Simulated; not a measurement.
# Fe/LiF/NiAl, plane by plane

A film of LiF between Fe and NiAl, with empty space beyond the electrodes. The atoms were relaxed with PBE.

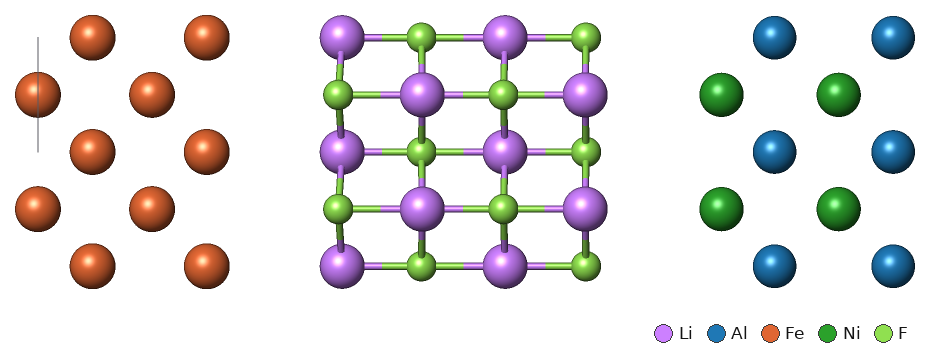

LiF has the rock-salt structure here. Left to right the picture shows four planes of Fe, four planes that hold Li and F, and four planes of NiAl. From its first to its last plane the LiF film measures 6.13 Å. Next to it the electrodes' nearest planes stand 3.33 Å away on the left and 3.40 Å on the right. To share one net in the plane, the materials are stretched (+) or compressed (−) along the interface: Fe by +0.9 %, LiF by −0.8 % and NiAl by −1.2 %.

```
plane         atoms  distance to the next (Å)
    1          1 Fe                      1.36
    2          1 Fe                      1.49
    3          1 Fe                      1.37
    4          1 Fe                      3.33
    5  1 F and 1 Li                      2.04
    6  1 F and 1 Li                      2.06
    7  1 F and 1 Li                      2.03
    8  1 F and 1 Li                      3.40
    9          1 Ni                      1.33
   10          1 Al                      1.60
   11          1 Ni                      1.36
   12          1 Al
```

Run time: 5.6 min on 4 threads of Arm Neoverse V2, shared host (relaxation of atoms, PBE, spin-polarised, Li2AlFe2NiF2, 16 atoms, k-mesh 8×8×1, cutoff 420 eV).
